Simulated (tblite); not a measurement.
# Geometry relaxation of C5H5NO3Si (part 1 of 2)

C5H5NO3Si, computed with GFN2-xTB geometry optimisation, gas phase (tblite 0.8.0).

It belongs to a series of runs on one base structure; here: H on C replaced by COOH.

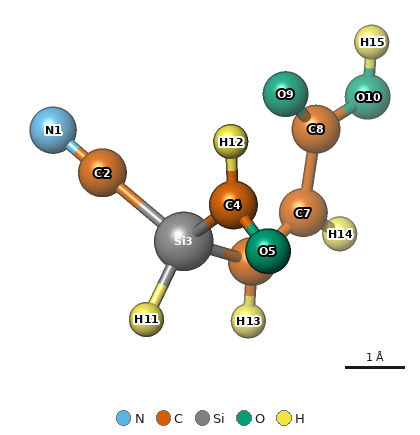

Figure 1. The structure as given in the input (ball-and-stick view, seen at a tilt; atoms are numbered from 1 in the order of the input). Bond lengths as drawn: C–C 1.35 to 1.48 Å, C–H 1.07 to 1.10 Å, C–N 1.16 Å, C–O 1.21 to 1.33 Å, C–Si 1.86 to 1.89 Å, H–O 0.98 Å and H–Si 1.51 Å.

The input
```
{"job": {"kind": "relax", "xc": "GFN2-xTB", "basis": "xTB"}, "charge": 0, "multiplicity": 1}
N     -0.841600     3.326700     0.496500
C     -1.094700     2.223200     0.244900
Si    -1.488100     0.418600    -0.157500
C     -1.675600    -0.584600     1.402900
O     -2.346300    -1.617800     1.391300
C     -0.261900    -0.299800    -1.350500
C      1.043700    -0.579900    -1.162500
C      1.792000    -0.373500     0.102900
O      1.336200     0.012800     1.156300
O      3.072400    -0.693800    -0.063900
H     -2.789200     0.412000    -0.914200
H     -1.165300    -0.222200     2.312700
H     -0.705300    -0.498000    -2.308000
H      1.630400    -1.001700    -1.977800
H      3.489000    -0.513900     0.805000
```

The first line tells a small driver script what to run in tblite; the rest is the geometry in Å.

Hardware: 1 CPU thread, shared host.

Run as:
```bash
OMP_NUM_THREADS=1 python <driver script> task.json out
```

Log
```
step      E/eV     max force
  0    -815.60444    2.205
  1    -815.60216    4.859
  2    -815.70509    1.972
  3    -815.71085    1.995
  4    -815.75119    0.438
  5    -815.76192    0.405
  6    -815.77992    0.649
  7    -815.79150    0.495
  8    -815.79952    0.220
  9    -815.80592    0.267
 10    -815.81187    0.288
 11    -815.81749    0.274
 12    -815.82433    0.272
 13    -815.83313    0.386
 14    -815.84491    0.479
 15    -815.85939    0.374
 16    -815.87115    0.250
 17    -815.88120    0.254
 18    -815.88980    0.331
 19    -815.89894    0.300
 20    -815.90703    0.295
 21    -815.91395    0.236
 22    -815.91977    0.254
 23    -815.92462    0.221
 24    -815.92859    0.180
 25    -815.93178    0.179
 26    -815.93445    0.126
 27    -815.93687    0.140
 28    -815.93878    0.094
 29    -815.94009    0.111
 30    -815.94113    0.087
 31    -815.94211    0.078
 32    -815.94322    0.070
 33    -815.94409    0.077
 34    -815.94534    0.117
 35    -815.94695    0.169
 36    -815.94886    0.155
 37    -815.95026    0.071
 38    -815.95106    0.066
 39    -815.95171    0.092
 40    -815.95258    0.130
 41    -815.95366    0.119
 42    -815.95466    0.073
 43    -815.95539    0.105
 44    -815.95606    0.113
 45    -815.95691    0.131
 46    -815.95807    0.086
 47    -815.95880    0.066
 48    -815.95932    0.064
 49    -815.95990    0.100
 50    -815.96077    0.124
 51    -815.96174    0.131
 52    -815.96269    0.082
 53    -815.96355    0.128
 54    -815.96470    0.119
 55    -815.96627    0.142
 56    -815.96840    0.121
 57    -815.96973    0.221
 58    -815.97083    0.220
 59    -815.97209    0.126
 60    -815.97324    0.097
 61    -815.97420    0.111
 62    -815.97488    0.097
 63    -815.97519    0.067
 64    -815.97538    0.063
 65    -815.97554    0.048
 66    -815.97592    0.054
 67    -815.97618    0.053
 68    -815.97678    0.085
 69    -815.97744    0.094
 70    -815.97813    0.070
 71    -815.97861    0.055
 72    -815.97896    0.055
 73    -815.97932    0.060
 74    -815.97977    0.081
 75    -815.98021    0.070
 76    -815.98052    0.060
 77    -815.98070    0.035
 78    -815.98080    0.128
 79    -815.98098    0.050
 80    -815.98122    0.027
 81    -815.98159    0.057
 82    -815.98213    0.053
 83    -815.98253    0.085
 84    -815.98289    0.057
 85    -815.98314    0.052
 86    -815.98334    0.057
 87    -815.98361    0.046
 88    -815.98384    0.039
 89    -815.98400    0.057
 90    -815.98415    0.042
 91    -815.98431    0.042
 92    -815.98467    0.034
 93    -815.98480    0.022
 94    -815.98490    0.019
 95    -815.98494    0.025
 96    -815.98503    0.034
 97    -815.98515    0.051
 98    -815.98534    0.063
 99    -815.98556    0.059
100    -815.98579    0.034
101    -815.98602    0.041
102    -815.98624    0.040
103    -815.98647    0.058
104    -815.98670    0.058
105    -815.98689    0.035
106    -815.98705    0.031
107    -815.98717    0.053
108    -815.98727    0.031
109    -815.98733    0.024
110    -815.98737    0.015
111    -815.98739    0.015
112    -815.98741    0.024
113    -815.98744    0.029
114    -815.98750    0.027
115    -815.98756    0.024
116    -815.98761    0.015
117    -815.98764    0.014
118    -815.98766    0.016
119    -815.98770    0.015
120    -815.98778    0.031
121    -815.98789    0.025
122    -815.98799    0.025
123    -815.98805    0.022
124    -815.98809    0.016
125    -815.98812    0.014
126    -815.98816    0.016
127    -815.98820    0.018
128    -815.98824    0.013
129    -815.98826    0.012
130    -815.98829    0.011
131    -815.98830    0.007
```

Trajectory as extended XYZ (Å, eV, eV/Å), 15 of the 132 frames kept, from step=0 to step=131
```
15
Properties=species:S:1:pos:R:3:forces:R:3 step=0 energy=-815.60444
N    -0.8416    3.3267    0.4965   -0.4270  -1.7320  -0.4260
C    -1.0947    2.2232    0.2449    0.4240   1.2340   0.3900
Si   -1.4881    0.4186   -0.1575   -0.7540   1.2210  -0.6350
C    -1.6756   -0.5846    1.4029   -1.0290  -1.8420   0.6410
O    -2.3463   -1.6178    1.3913    1.1540   1.6090   0.2760
C    -0.2619   -0.2998   -1.3505    1.3550  -0.2430   0.1520
C     1.0437   -0.5799   -1.1625   -0.7750   0.0750  -0.2830
C     1.7920   -0.3735    0.1029   -0.6180  -0.0620  -0.5760
O     1.3362    0.0128    1.1563   -0.1570  -0.0490  -0.4050
O     3.0724   -0.6938   -0.0639    0.1150   0.2760   0.8780
H    -2.7892    0.4120   -0.9142    0.4220   0.0770   0.3540
H    -1.1653   -0.2222    2.3127   -0.1420  -0.3020   0.1130
H    -0.7053   -0.4980   -2.3080    0.1560  -0.1610  -0.3670
H     1.6304   -1.0017   -1.9778   -0.0080   0.1010   0.2830
H     3.4890   -0.5139    0.8050    0.2850  -0.2030  -0.3960
15
Properties=species:S:1:pos:R:3:forces:R:3 step=9 energy=-815.80592
N    -0.8447    3.3152    0.4927    0.0200  -0.0240   0.0050
C    -1.0702    2.2175    0.2575    0.0210  -0.0440  -0.0020
Si   -1.5031    0.4525   -0.1728    0.0910  -0.0420   0.0150
C    -1.6841   -0.5873    1.4352   -0.0160  -0.2640   0.0390
O    -2.3162   -1.6136    1.4396    0.0250   0.1010  -0.0540
C    -0.2446   -0.2862   -1.3763    0.1500  -0.1230  -0.0440
C     1.0411   -0.5873   -1.1895   -0.0080   0.0350  -0.0440
C     1.7532   -0.3682    0.0782   -0.0730   0.0400  -0.0160
O     1.2245    0.0269    1.0903   -0.0330   0.0490   0.0530
O     3.0518   -0.6708   -0.0242   -0.1000   0.0240   0.0400
H    -2.7915    0.4481   -0.8900    0.0860   0.0640   0.0920
H    -1.1734   -0.2673    2.3569    0.0600   0.1450   0.0570
H    -0.6450   -0.5257   -2.3518   -0.0610   0.0370  -0.0860
H     1.6541   -1.0140   -1.9694    0.0100  -0.0380  -0.0700
H     3.5437   -0.5317    0.8016   -0.1730   0.0400   0.0150
15
Properties=species:S:1:pos:R:3:forces:R:3 step=19 energy=-815.89894
N    -0.8109    3.2654    0.5009    0.0790  -0.0180   0.0190
C    -0.9461    2.1489    0.2872    0.0840   0.0310   0.0310
Si   -1.3411    0.3753   -0.1362   -0.1380   0.2520  -0.0860
C    -1.6127   -0.6280    1.4733   -0.1150  -0.2380   0.0160
O    -2.2713   -1.6353    1.5053    0.0580   0.0100  -0.0550
C    -0.2357   -0.3340   -1.4968    0.0620  -0.0380   0.1090
C     1.0482   -0.6149   -1.2836   -0.0610   0.0320  -0.1360
C     1.6481   -0.3407    0.0188   -0.0340   0.0150  -0.0100
O     1.0204    0.1075    0.9573   -0.0040   0.0020  -0.0140
O     2.9429   -0.6307    0.0553   -0.0250  -0.0070   0.1350
H    -2.6738    0.5438   -0.7444   -0.0310  -0.1200  -0.0780
H    -1.1700   -0.2415    2.4011    0.1040   0.1100   0.1660
H    -0.6606   -0.5222   -2.4734   -0.0120  -0.0100   0.0890
H     1.7203   -1.0300   -2.0106    0.0800  -0.0770  -0.2380
H     3.3379   -0.4557    0.9238   -0.0480   0.0570   0.0500
15
Properties=species:S:1:pos:R:3:forces:R:3 step=28 energy=-815.93878
N    -0.7151    3.2573    0.5300    0.0610  -0.0680   0.0000
C    -0.8903    2.1493    0.3009   -0.0090   0.0060  -0.0070
Si   -1.3190    0.3816   -0.1285   -0.0380   0.0790  -0.0290
C    -1.5879   -0.6351    1.4831   -0.0410  -0.0480   0.0190
O    -2.2144   -1.6606    1.5085    0.0170  -0.0540  -0.0540
C    -0.2338   -0.3499   -1.5007   -0.0740   0.0500  -0.0140
C     1.0610   -0.6158   -1.3359   -0.0830  -0.0130  -0.0040
C     1.6261   -0.3350   -0.0194   -0.0280   0.0090   0.0180
O     0.9513    0.1324    0.8819    0.0470   0.0190   0.0130
O     2.9087   -0.6289    0.1254   -0.0220   0.0490   0.0030
H    -2.6540    0.5013   -0.7549    0.0420  -0.0210   0.0040
H    -1.1648   -0.2341    2.4204    0.0480   0.0670   0.0460
H    -0.6996   -0.5340   -2.4561    0.0130  -0.0500  -0.0320
H     1.7098   -1.0294   -2.0912    0.0470   0.0030   0.0170
H     3.2174   -0.3911    1.0147    0.0200  -0.0270   0.0190
15
Properties=species:S:1:pos:R:3:forces:R:3 step=37 energy=-815.95026
N    -0.5988    3.2314    0.5498   -0.0050  -0.0490  -0.0160
C    -0.8669    2.1466    0.3008    0.0060  -0.0500  -0.0280
Si   -1.3419    0.3912   -0.1377   -0.0100   0.0420  -0.0530
C    -1.5753   -0.6371    1.4762   -0.0100  -0.0370  -0.0220
O    -2.1416   -1.6976    1.4873    0.0140  -0.0410  -0.0270
C    -0.2585   -0.3517   -1.5116   -0.0260   0.0110   0.0590
C     1.0370   -0.6034   -1.3286   -0.0240   0.0280  -0.0160
C     1.5992   -0.3032   -0.0141    0.0030  -0.0110  -0.0030
O     0.9320    0.1694    0.8889   -0.0310  -0.0090  -0.0180
O     2.8815   -0.5989    0.1297    0.0080  -0.0300   0.0040
H    -2.6698    0.4746   -0.7771    0.0000   0.0500   0.0420
H    -1.1732   -0.2236    2.4192    0.0050   0.0590   0.0040
H    -0.7137   -0.5724   -2.4674    0.0250   0.0150   0.0650
H     1.7033   -1.0200   -2.0678    0.0090  -0.0100   0.0010
H     3.1823   -0.3974    1.0305    0.0340   0.0330   0.0080
15
Properties=species:S:1:pos:R:3:forces:R:3 step=47 energy=-815.95880
N    -0.4972    3.1857    0.5477   -0.0050   0.0440  -0.0130
C    -0.8333    2.1239    0.2849   -0.0030  -0.0070   0.0070
Si   -1.3795    0.3957   -0.1564    0.0080   0.0100  -0.0050
C    -1.5682   -0.6510    1.4483    0.0260  -0.0030   0.0140
O    -2.0342   -1.7590    1.4589    0.0130  -0.0290  -0.0240
C    -0.2776   -0.3556   -1.5037   -0.0520  -0.0190   0.0360
C     1.0194   -0.5946   -1.3125   -0.0180   0.0100  -0.0180
C     1.5819   -0.2872    0.0031   -0.0060  -0.0300  -0.0310
O     0.9144    0.1877    0.9035    0.0060  -0.0400  -0.0080
O     2.8644   -0.5879    0.1452    0.0080   0.0170  -0.0140
H    -2.7163    0.5205   -0.7637    0.0140   0.0160  -0.0090
H    -1.2142   -0.1924    2.3900   -0.0330   0.0150   0.0390
H    -0.7319   -0.5976   -2.4540    0.0580   0.0180   0.0070
H     1.6883   -1.0107   -2.0506    0.0000  -0.0150   0.0260
H     3.1798   -0.3695    1.0376   -0.0160   0.0120  -0.0050
15
Properties=species:S:1:pos:R:3:forces:R:3 step=56 energy=-815.96840
N    -0.4117    3.1780    0.5157    0.0120   0.1160   0.0200
C    -0.7937    2.1256    0.2818   -0.0080  -0.1010  -0.0170
Si   -1.3938    0.4115   -0.1476    0.0580  -0.0260  -0.1030
C    -1.5575   -0.6664    1.4377    0.0030  -0.0560  -0.0010
O    -1.8553   -1.8317    1.4140    0.0270   0.0400  -0.0100
C    -0.3006   -0.3647   -1.4936   -0.0550   0.0230  -0.0080
C     0.9942   -0.6121   -1.2972   -0.0200   0.0440  -0.0600
C     1.5592   -0.2983    0.0121   -0.0430  -0.0670  -0.0090
O     0.8855    0.1425    0.9265    0.0260   0.0010  -0.0200
O     2.8530   -0.5488    0.1401   -0.0360   0.0310   0.0220
H    -2.7241    0.5961   -0.7532    0.0050  -0.0210   0.0010
H    -1.3344   -0.1744    2.4028   -0.0390   0.0110   0.0340
H    -0.7286   -0.6071   -2.4565   -0.0540   0.0370   0.0630
H     1.6586   -1.0277   -2.0395    0.0210  -0.0270   0.0430
H     3.1449   -0.3145    1.0350    0.1030  -0.0060   0.0460
15
Properties=species:S:1:pos:R:3:forces:R:3 step=66 energy=-815.97592
N    -0.3728    3.1838    0.4930    0.0030   0.0520   0.0160
C    -0.7657    2.1315    0.2749   -0.0090  -0.0370  -0.0010
Si   -1.3943    0.4260   -0.1464   -0.0110  -0.0170   0.0100
C    -1.5501   -0.6743    1.4257   -0.0190  -0.0120  -0.0020
O    -1.7138   -1.8647    1.3785    0.0190   0.0160  -0.0020
C    -0.3152   -0.3600   -1.4874    0.0320   0.0090  -0.0060
C     0.9764   -0.6215   -1.2875    0.0080   0.0050   0.0020
C     1.5449   -0.3096    0.0238   -0.0040  -0.0420   0.0030
O     0.8707    0.1065    0.9489    0.0200   0.0470  -0.0180
O     2.8475   -0.5243    0.1347   -0.0070  -0.0040   0.0010
H    -2.7228    0.6271   -0.7500   -0.0060  -0.0060   0.0150
H    -1.4568   -0.1711    2.4076   -0.0170   0.0070  -0.0010
H    -0.7588   -0.5954   -2.4432    0.0040  -0.0040  -0.0040
H     1.6421   -1.0560   -2.0176   -0.0010  -0.0010   0.0020
H     3.1641   -0.2899    1.0230   -0.0130  -0.0140  -0.0160
```

The GFN2-xTB geometry optimisation behind this (15 atoms in its input) took 3.9 s on one thread of Intel Xeon at 2.5 GHz, with a peak memory of 0.18 GiB. The machine was shared with other jobs, which can slow a run.
